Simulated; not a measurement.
Molecular dynamics, with input and output: SiNH6BrO (part 2 of 5)

Continued. System: SiNH6BrO. Method: RKS BHLYP-D4/def2-SVP. It belongs to a series of runs on one base structure; here: dynamics from the highest image of the converged band.

Geometry of the input (Å):
```
Si -0.2411  -0.1465  -0.8042
Br 2.2062  -0.4385  -0.4740
H  -1.4977  0.6673  -0.8548
H  0.0837  -0.1291  -2.2483
O  -0.7303  -1.5911  -0.1745
H  0.6543  0.3213  1.5442
N  0.0196  0.8503  0.9544
H  -0.0551  -2.2670  -0.1766
H  -0.8774  0.9684  1.4152
H  0.4379  1.7648  0.8185
```

## Output, continued
```
md step   105: t =    52.50 fs  T =   533.8 K  F+E_penalty+E_count = -81545.13591815 eV  E_kin = 0.551970 eV  conserved = -81544.58394826 eV  (29 SCF iters, 3 dispersion substeps)
md step   106: t =    53.00 fs  T =   564.5 K  F+E_penalty+E_count = -81545.16877369 eV  E_kin = 0.583695 eV  conserved = -81544.58507859 eV  (29 SCF iters, 3 dispersion substeps)
md step   107: t =    53.50 fs  T =   583.4 K  F+E_penalty+E_count = -81545.18891663 eV  E_kin = 0.603271 eV  conserved = -81544.58564522 eV  (29 SCF iters, 3 dispersion substeps)
md step   108: t =    54.00 fs  T =   582.4 K  F+E_penalty+E_count = -81545.18774311 eV  E_kin = 0.602275 eV  conserved = -81544.58546771 eV  (30 SCF iters, 3 dispersion substeps)
md step   109: t =    54.50 fs  T =   564.0 K  F+E_penalty+E_count = -81545.16800195 eV  E_kin = 0.583214 eV  conserved = -81544.58478748 eV  (30 SCF iters, 3 dispersion substeps)
md step   110: t =    55.00 fs  T =   538.1 K  F+E_penalty+E_count = -81545.14041234 eV  E_kin = 0.556444 eV  conserved = -81544.58396796 eV  (30 SCF iters, 3 dispersion substeps)
md step   111: t =    55.50 fs  T =   517.1 K  F+E_penalty+E_count = -81545.11803334 eV  E_kin = 0.534708 eV  conserved = -81544.58332541 eV  (26 SCF iters, 3 dispersion substeps)
md step   112: t =    56.00 fs  T =   510.7 K  F+E_penalty+E_count = -81545.11115382 eV  E_kin = 0.528077 eV  conserved = -81544.58307717 eV  (31 SCF iters, 3 dispersion substeps)
md step   113: t =    56.50 fs  T =   522.6 K  F+E_penalty+E_count = -81545.12373800 eV  E_kin = 0.540423 eV  conserved = -81544.58331512 eV  (31 SCF iters, 3 dispersion substeps)
md step   114: t =    57.00 fs  T =   549.3 K  F+E_penalty+E_count = -81545.15195524 eV  E_kin = 0.567980 eV  conserved = -81544.58397562 eV  (30 SCF iters, 3 dispersion substeps)
md step   115: t =    57.50 fs  T =   580.6 K  F+E_penalty+E_count = -81545.18524901 eV  E_kin = 0.600417 eV  conserved = -81544.58483171 eV  (30 SCF iters, 3 dispersion substeps)
md step   116: t =    58.00 fs  T =   603.9 K  F+E_penalty+E_count = -81545.21002291 eV  E_kin = 0.624500 eV  conserved = -81544.58552329 eV  (30 SCF iters, 3 dispersion substeps)
md step   117: t =    58.50 fs  T =   608.9 K  F+E_penalty+E_count = -81545.21535328 eV  E_kin = 0.629699 eV  conserved = -81544.58565444 eV  (29 SCF iters, 3 dispersion substeps)
md step   118: t =    59.00 fs  T =   593.8 K  F+E_penalty+E_count = -81545.19903931 eV  E_kin = 0.614028 eV  conserved = -81544.58501082 eV  (30 SCF iters, 3 dispersion substeps)
md step   119: t =    59.50 fs  T =   567.4 K  F+E_penalty+E_count = -81545.17057000 eV  E_kin = 0.586718 eV  conserved = -81544.58385230 eV  (29 SCF iters, 3 dispersion substeps)
md step   120: t =    60.00 fs  T =   545.4 K  F+E_penalty+E_count = -81545.14692412 eV  E_kin = 0.563983 eV  conserved = -81544.58294117 eV  (29 SCF iters, 3 dispersion substeps)
md step   121: t =    60.50 fs  T =   540.0 K  F+E_penalty+E_count = -81545.14137343 eV  E_kin = 0.558403 eV  conserved = -81544.58297079 eV  (29 SCF iters, 3 dispersion substeps)
md step   122: t =    61.00 fs  T =   551.0 K  F+E_penalty+E_count = -81545.15360211 eV  E_kin = 0.569729 eV  conserved = -81544.58387324 eV  (29 SCF iters, 3 dispersion substeps)
md step   123: t =    61.50 fs  T =   566.4 K  F+E_penalty+E_count = -81545.17061296 eV  E_kin = 0.585698 eV  conserved = -81544.58491482 eV  (30 SCF iters, 3 dispersion substeps)
md step   124: t =    62.00 fs  T =   572.2 K  F+E_penalty+E_count = -81545.17715846 eV  E_kin = 0.591725 eV  conserved = -81544.58543367 eV  (29 SCF iters, 3 dispersion substeps)
md step   125: t =    62.50 fs  T =   561.2 K  F+E_penalty+E_count = -81545.16556720 eV  E_kin = 0.580292 eV  conserved = -81544.58527521 eV  (30 SCF iters, 3 dispersion substeps)
md step   126: t =    63.00 fs  T =   535.5 K  F+E_penalty+E_count = -81545.13844350 eV  E_kin = 0.553782 eV  conserved = -81544.58466142 eV  (29 SCF iters, 3 dispersion substeps)
md step   127: t =    63.50 fs  T =   504.5 K  F+E_penalty+E_count = -81545.10557197 eV  E_kin = 0.521662 eV  conserved = -81544.58391043 eV  (29 SCF iters, 3 dispersion substeps)
md step   128: t =    64.00 fs  T =   479.4 K  F+E_penalty+E_count = -81545.07898876 eV  E_kin = 0.495692 eV  conserved = -81544.58329627 eV  (30 SCF iters, 3 dispersion substeps)
md step   129: t =    64.50 fs  T =   469.5 K  F+E_penalty+E_count = -81545.06852758 eV  E_kin = 0.485504 eV  conserved = -81544.58302350 eV  (27 SCF iters, 3 dispersion substeps)
md step   130: t =    65.00 fs  T =   478.9 K  F+E_penalty+E_count = -81545.07846702 eV  E_kin = 0.495254 eV  conserved = -81544.58321312 eV  (30 SCF iters, 3 dispersion substeps)
md step   131: t =    65.50 fs  T =   504.6 K  F+E_penalty+E_count = -81545.10563864 eV  E_kin = 0.521784 eV  conserved = -81544.58385438 eV  (30 SCF iters, 3 dispersion substeps)
md step   132: t =    66.00 fs  T =   536.7 K  F+E_penalty+E_count = -81545.13974016 eV  E_kin = 0.554988 eV  conserved = -81544.58475191 eV  (30 SCF iters, 3 dispersion substeps)
md step   133: t =    66.50 fs  T =   561.9 K  F+E_penalty+E_count = -81545.16658526 eV  E_kin = 0.581061 eV  conserved = -81544.58552433 eV  (30 SCF iters, 3 dispersion substeps)
md step   134: t =    67.00 fs  T =   569.1 K  F+E_penalty+E_count = -81545.17416424 eV  E_kin = 0.588450 eV  conserved = -81544.58571426 eV  (29 SCF iters, 3 dispersion substeps)
md step   135: t =    67.50 fs  T =   555.6 K  F+E_penalty+E_count = -81545.15959123 eV  E_kin = 0.574523 eV  conserved = -81544.58506794 eV  (30 SCF iters, 3 dispersion substeps)
md step   136: t =    68.00 fs  T =   530.6 K  F+E_penalty+E_count = -81545.13260029 eV  E_kin = 0.548718 eV  conserved = -81544.58388184 eV  (30 SCF iters, 3 dispersion substeps)
md step   137: t =    68.50 fs  T =   510.4 K  F+E_penalty+E_count = -81545.11077914 eV  E_kin = 0.527793 eV  conserved = -81544.58298660 eV  (29 SCF iters, 3 dispersion substeps)
md step   138: t =    69.00 fs  T =   507.0 K  F+E_penalty+E_count = -81545.10734883 eV  E_kin = 0.524281 eV  conserved = -81544.58306753 eV  (30 SCF iters, 3 dispersion substeps)
md step   139: t =    69.50 fs  T =   519.6 K  F+E_penalty+E_count = -81545.12129703 eV  E_kin = 0.537324 eV  conserved = -81544.58397270 eV  (29 SCF iters, 3 dispersion substeps)
md step   140: t =    70.00 fs  T =   536.2 K  F+E_penalty+E_count = -81545.13937827 eV  E_kin = 0.554443 eV  conserved = -81544.58493577 eV  (30 SCF iters, 3 dispersion substeps)
md step   141: t =    70.50 fs  T =   543.2 K  F+E_penalty+E_count = -81545.14706093 eV  E_kin = 0.561701 eV  conserved = -81544.58535945 eV  (29 SCF iters, 3 dispersion substeps)
md step   142: t =    71.00 fs  T =   534.2 K  F+E_penalty+E_count = -81545.13757630 eV  E_kin = 0.552408 eV  conserved = -81544.58516880 eV  (30 SCF iters, 3 dispersion substeps)
md step   143: t =    71.50 fs  T =   511.5 K  F+E_penalty+E_count = -81545.11354581 eV  E_kin = 0.528934 eV  conserved = -81544.58461212 eV  (30 SCF iters, 3 dispersion substeps)
md step   144: t =    72.00 fs  T =   483.1 K  F+E_penalty+E_count = -81545.08351572 eV  E_kin = 0.499539 eV  conserved = -81544.58397624 eV  (29 SCF iters, 3 dispersion substeps)
md step   145: t =    72.50 fs  T =   458.4 K  F+E_penalty+E_count = -81545.05750498 eV  E_kin = 0.474034 eV  conserved = -81544.58347126 eV  (30 SCF iters, 3 dispersion substeps)
md step   146: t =    73.00 fs  T =   445.1 K  F+E_penalty+E_count = -81545.04352673 eV  E_kin = 0.460288 eV  conserved = -81544.58323867 eV  (31 SCF iters, 3 dispersion substeps)
md step   147: t =    73.50 fs  T =   446.6 K  F+E_penalty+E_count = -81545.04519711 eV  E_kin = 0.461825 eV  conserved = -81544.58337245 eV  (31 SCF iters, 3 dispersion substeps)
md step   148: t =    74.00 fs  T =   460.7 K  F+E_penalty+E_count = -81545.06025796 eV  E_kin = 0.476370 eV  conserved = -81544.58388750 eV  (27 SCF iters, 3 dispersion substeps)
md step   149: t =    74.50 fs  T =   479.5 K  F+E_penalty+E_count = -81545.08053165 eV  E_kin = 0.495891 eV  conserved = -81544.58464028 eV  (31 SCF iters, 3 dispersion substeps)
md step   150: t =    75.00 fs  T =   492.4 K  F+E_penalty+E_count = -81545.09441804 eV  E_kin = 0.509137 eV  conserved = -81544.58528086 eV  (30 SCF iters, 3 dispersion substeps)
md step   151: t =    75.50 fs  T =   490.4 K  F+E_penalty+E_count = -81545.09243051 eV  E_kin = 0.507067 eV  conserved = -81544.58536306 eV  (30 SCF iters, 3 dispersion substeps)
md step   152: t =    76.00 fs  T =   473.0 K  F+E_penalty+E_count = -81545.07382184 eV  E_kin = 0.489139 eV  conserved = -81544.58468316 eV  (30 SCF iters, 3 dispersion substeps)
md step   153: t =    76.50 fs  T =   450.2 K  F+E_penalty+E_count = -81545.04917809 eV  E_kin = 0.465543 eV  conserved = -81544.58363545 eV  (29 SCF iters, 3 dispersion substeps)
md step   154: t =    77.00 fs  T =   436.3 K  F+E_penalty+E_count = -81545.03421665 eV  E_kin = 0.451170 eV  conserved = -81544.58304634 eV  (30 SCF iters, 3 dispersion substeps)
md step   155: t =    77.50 fs  T =   439.4 K  F+E_penalty+E_count = -81545.03771457 eV  E_kin = 0.454331 eV  conserved = -81544.58338386 eV  (30 SCF iters, 3 dispersion substeps)
md step   156: t =    78.00 fs  T =   455.0 K  F+E_penalty+E_count = -81545.05474393 eV  E_kin = 0.470470 eV  conserved = -81544.58427396 eV  (31 SCF iters, 3 dispersion substeps)
md step   157: t =    78.50 fs  T =   470.8 K  F+E_penalty+E_count = -81545.07187586 eV  E_kin = 0.486888 eV  conserved = -81544.58498794 eV  (29 SCF iters, 3 dispersion substeps)
md step   158: t =    79.00 fs  T =   476.4 K  F+E_penalty+E_count = -81545.07782304 eV  E_kin = 0.492676 eV  conserved = -81544.58514696 eV  (30 SCF iters, 3 dispersion substeps)
md step   159: t =    79.50 fs  T =   468.7 K  F+E_penalty+E_count = -81545.06950525 eV  E_kin = 0.484668 eV  conserved = -81544.58483749 eV  (30 SCF iters, 3 dispersion substeps)
md step   160: t =    80.00 fs  T =   451.5 K  F+E_penalty+E_count = -81545.05125150 eV  E_kin = 0.466922 eV  conserved = -81544.58432913 eV  (31 SCF iters, 3 dispersion substeps)
md step   161: t =    80.50 fs  T =   432.3 K  F+E_penalty+E_count = -81545.03085457 eV  E_kin = 0.447005 eV  conserved = -81544.58384982 eV  (31 SCF iters, 3 dispersion substeps)
md step   162: t =    81.00 fs  T =   418.1 K  F+E_penalty+E_count = -81545.01591088 eV  E_kin = 0.432375 eV  conserved = -81544.58353610 eV  (30 SCF iters, 3 dispersion substeps)
md step   163: t =    81.50 fs  T =   413.9 K  F+E_penalty+E_count = -81545.01146831 eV  E_kin = 0.428003 eV  conserved = -81544.58346513 eV  (31 SCF iters, 3 dispersion substeps)
md step   164: t =    82.00 fs  T =   420.7 K  F+E_penalty+E_count = -81545.01867184 eV  E_kin = 0.434991 eV  conserved = -81544.58368096 eV  (30 SCF iters, 3 dispersion substeps)
md step   165: t =    82.50 fs  T =   435.1 K  F+E_penalty+E_count = -81545.03410162 eV  E_kin = 0.449933 eV  conserved = -81544.58416894 eV  (30 SCF iters, 3 dispersion substeps)
md step   166: t =    83.00 fs  T =   450.1 K  F+E_penalty+E_count = -81545.05020877 eV  E_kin = 0.465427 eV  conserved = -81544.58478207 eV  (27 SCF iters, 3 dispersion substeps)
md step   167: t =    83.50 fs  T =   457.1 K  F+E_penalty+E_count = -81545.05786167 eV  E_kin = 0.472664 eV  conserved = -81544.58519752 eV  (30 SCF iters, 3 dispersion substeps)
md step   168: t =    84.00 fs  T =   451.0 K  F+E_penalty+E_count = -81545.05137455 eV  E_kin = 0.466321 eV  conserved = -81544.58505366 eV  (29 SCF iters, 3 dispersion substeps)
md step   169: t =    84.50 fs  T =   434.5 K  F+E_penalty+E_count = -81545.03366536 eV  E_kin = 0.449350 eV  conserved = -81544.58431560 eV  (29 SCF iters, 3 dispersion substeps)
md step   170: t =    85.00 fs  T =   418.5 K  F+E_penalty+E_count = -81545.01624140 eV  E_kin = 0.432719 eV  conserved = -81544.58352261 eV  (30 SCF iters, 3 dispersion substeps)
md step   171: t =    85.50 fs  T =   413.5 K  F+E_penalty+E_count = -81545.01101251 eV  E_kin = 0.427629 eV  conserved = -81544.58338397 eV  (30 SCF iters, 3 dispersion substeps)
md step   172: t =    86.00 fs  T =   421.7 K  F+E_penalty+E_count = -81545.02007555 eV  E_kin = 0.436078 eV  conserved = -81544.58399751 eV  (31 SCF iters, 3 dispersion substeps)
md step   173: t =    86.50 fs  T =   434.7 K  F+E_penalty+E_count = -81545.03426612 eV  E_kin = 0.449502 eV  conserved = -81544.58476447 eV  (31 SCF iters, 3 dispersion substeps)
md step   174: t =    87.00 fs  T =   441.5 K  F+E_penalty+E_count = -81545.04168085 eV  E_kin = 0.456578 eV  conserved = -81544.58510291 eV  (31 SCF iters, 3 dispersion substeps)
md step   175: t =    87.50 fs  T =   436.6 K  F+E_penalty+E_count = -81545.03641361 eV  E_kin = 0.451487 eV  conserved = -81544.58492633 eV  (31 SCF iters, 3 dispersion substeps)
md step   176: t =    88.00 fs  T =   421.6 K  F+E_penalty+E_count = -81545.02040006 eV  E_kin = 0.435918 eV  conserved = -81544.58448246 eV  (31 SCF iters, 3 dispersion substeps)
md step   177: t =    88.50 fs  T =   402.3 K  F+E_penalty+E_count = -81545.00004727 eV  E_kin = 0.416013 eV  conserved = -81544.58403461 eV  (31 SCF iters, 3 dispersion substeps)
md step   178: t =    89.00 fs  T =   385.3 K  F+E_penalty+E_count = -81544.98218648 eV  E_kin = 0.398454 eV  conserved = -81544.58373239 eV  (31 SCF iters, 3 dispersion substeps)
md step   179: t =    89.50 fs  T =   375.1 K  F+E_penalty+E_count = -81544.97153787 eV  E_kin = 0.387901 eV  conserved = -81544.58363710 eV  (25 SCF iters, 3 dispersion substeps)
md step   180: t =    90.00 fs  T =   373.1 K  F+E_penalty+E_count = -81544.96957366 eV  E_kin = 0.385805 eV  conserved = -81544.58376833 eV  (25 SCF iters, 3 dispersion substeps)
md step   181: t =    90.50 fs  T =   377.2 K  F+E_penalty+E_count = -81544.97417105 eV  E_kin = 0.390058 eV  conserved = -81544.58411294 eV  (31 SCF iters, 3 dispersion substeps)
md step   182: t =    91.00 fs  T =   382.3 K  F+E_penalty+E_count = -81544.97993809 eV  E_kin = 0.395350 eV  conserved = -81544.58458819 eV  (30 SCF iters, 3 dispersion substeps)
md step   183: t =    91.50 fs  T =   381.7 K  F+E_penalty+E_count = -81544.97972372 eV  E_kin = 0.394734 eV  conserved = -81544.58499016 eV  (30 SCF iters, 3 dispersion substeps)
md step   184: t =    92.00 fs  T =   370.3 K  F+E_penalty+E_count = -81544.96794235 eV  E_kin = 0.382928 eV  conserved = -81544.58501462 eV  (30 SCF iters, 3 dispersion substeps)
md step   185: t =    92.50 fs  T =   348.7 K  F+E_penalty+E_count = -81544.94509526 eV  E_kin = 0.360620 eV  conserved = -81544.58447563 eV  (26 SCF iters, 3 dispersion substeps)
md step   186: t =    93.00 fs  T =   325.3 K  F+E_penalty+E_count = -81544.92006378 eV  E_kin = 0.336420 eV  conserved = -81544.58364354 eV  (31 SCF iters, 3 dispersion substeps)
md step   187: t =    93.50 fs  T =   311.7 K  F+E_penalty+E_count = -81544.90558783 eV  E_kin = 0.322369 eV  conserved = -81544.58321893 eV  (25 SCF iters, 3 dispersion substeps)
md step   188: t =    94.00 fs  T =   313.6 K  F+E_penalty+E_count = -81544.90796759 eV  E_kin = 0.324322 eV  conserved = -81544.58364543 eV  (25 SCF iters, 3 dispersion substeps)
md step   189: t =    94.50 fs  T =   325.2 K  F+E_penalty+E_count = -81544.92081030 eV  E_kin = 0.336265 eV  conserved = -81544.58454531 eV  (31 SCF iters, 3 dispersion substeps)
md step   190: t =    95.00 fs  T =   333.9 K  F+E_penalty+E_count = -81544.93044020 eV  E_kin = 0.345292 eV  conserved = -81544.58514772 eV  (30 SCF iters, 3 dispersion substeps)
md step   191: t =    95.50 fs  T =   330.8 K  F+E_penalty+E_count = -81544.92712420 eV  E_kin = 0.342037 eV  conserved = -81544.58508754 eV  (31 SCF iters, 3 dispersion substeps)
md step   192: t =    96.00 fs  T =   315.6 K  F+E_penalty+E_count = -81544.91089413 eV  E_kin = 0.326328 eV  conserved = -81544.58456587 eV  (31 SCF iters, 3 dispersion substeps)
md step   193: t =    96.50 fs  T =   295.1 K  F+E_penalty+E_count = -81544.88908327 eV  E_kin = 0.305107 eV  conserved = -81544.58397595 eV  (31 SCF iters, 3 dispersion substeps)
md step   194: t =    97.00 fs  T =   277.5 K  F+E_penalty+E_count = -81544.87055145 eV  E_kin = 0.286968 eV  conserved = -81544.58358394 eV  (31 SCF iters, 3 dispersion substeps)
md step   195: t =    97.50 fs  T =   268.8 K  F+E_penalty+E_count = -81544.86141129 eV  E_kin = 0.277936 eV  conserved = -81544.58347490 eV  (24 SCF iters, 3 dispersion substeps)
md step   196: t =    98.00 fs  T =   270.6 K  F+E_penalty+E_count = -81544.86342268 eV  E_kin = 0.279789 eV  conserved = -81544.58363389 eV  (25 SCF iters, 3 dispersion substeps)
md step   197: t =    98.50 fs  T =   280.5 K  F+E_penalty+E_count = -81544.87406968 eV  E_kin = 0.290057 eV  conserved = -81544.58401273 eV  (25 SCF iters, 3 dispersion substeps)
md step   198: t =    99.00 fs  T =   292.9 K  F+E_penalty+E_count = -81544.88737540 eV  E_kin = 0.302850 eV  conserved = -81544.58452551 eV  (31 SCF iters, 3 dispersion substeps)
md step   199: t =    99.50 fs  T =   300.2 K  F+E_penalty+E_count = -81544.89545391 eV  E_kin = 0.310452 eV  conserved = -81544.58500153 eV  (31 SCF iters, 3 dispersion substeps)
these checks for a lower state are left out or cut short: starts, cluster_reference, orbital_swaps, neighbouring_geometries, increment
1124 factors; integrals over basis functions are off by at most 5.3e-4 eV
mean field -81544.63280835 eV, -2996.7099827697 hartree, gradient 2.0e-5 eV, S^2 0.000000; 0 other end points of the search recorded, 0 dependent functions left out
the calculation of the forces begins
reference -81544.63299027 eV, -2996.7099894552 hartree; 35, 35 occupied and 73, 73 virtual orbitals, 1124 factors
1124 factors; integrals over basis functions are off by at most 5.3e-4 eV
mean field evaluation 1568: about -81544.6328 eV, gradient 4.2e-3 eV
mean field -81544.63280835 eV, -2996.7099827697 hartree, gradient 2.0e-5 eV, S^2 0.000000; 1 other end points of the search recorded, 0 dependent functions left out
the calculation of the forces begins
reference -81544.63299027 eV, -2996.7099894551 hartree; 35, 35 occupied and 73, 73 virtual orbitals, 1124 factors
md step   200: t =   100.00 fs  T =   296.1 K  F+E_penalty+E_count = -81544.89139490 eV  E_kin = 0.306230 eV  conserved = -81544.58516506 eV  (27 SCF iters, 3 dispersion substeps)
```

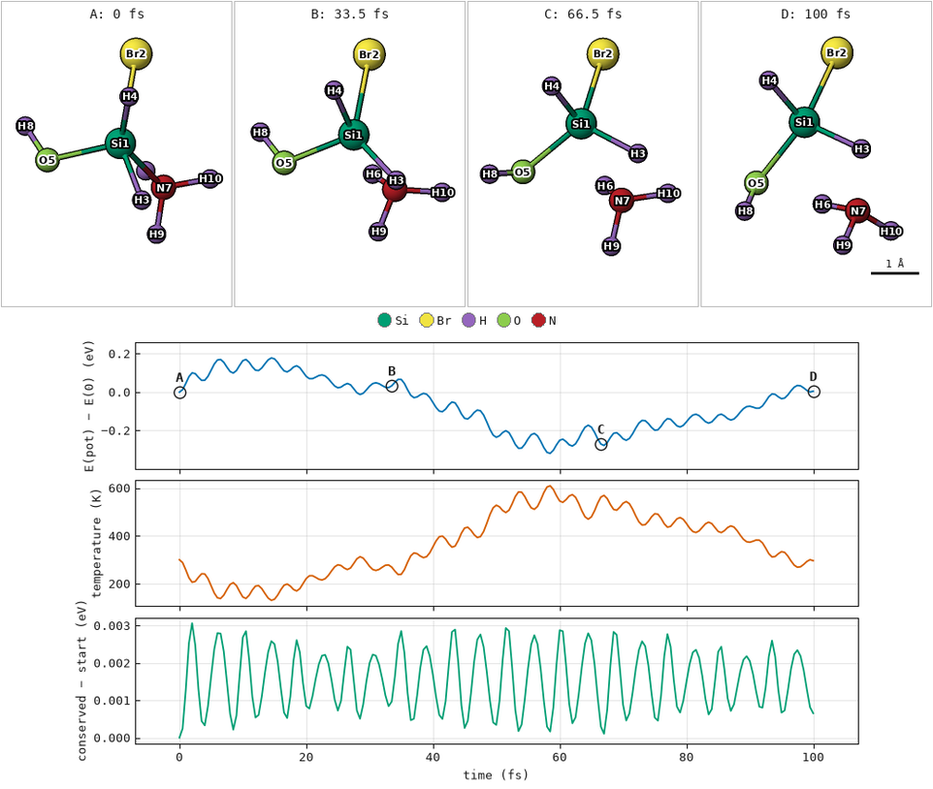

Fig. 1: Frames of the molecular dynamics (ball-and-stick, seen at a tilt) above the curves, on which the letters mark them. The trajectory kept here has 201 frames over 100 fs. The temperature starts at 300 K, ranges from 130 to 609 K and averages 460 K over the second half. The potential energy ends 0.005 eV above its first value. The conserved quantity stays within 0.0031 eV. After an unweighted best fit of the last frame on the first, the root-mean-square displacement is 0.91 Å.

The BHLYP-D4/def2-SVP dynamics run behind this (10 atoms in its input) took 11 min of wall time on 2 threads of Arm Neoverse V1, with a peak memory of 0.25 GiB. Command: `dft run input.yaml --threads 2 --pin off --max-ram 3072MiB --backend cpu --events-out ev --progress --plain --runs-dir out`. The host was shared with other jobs. The program was a development build.
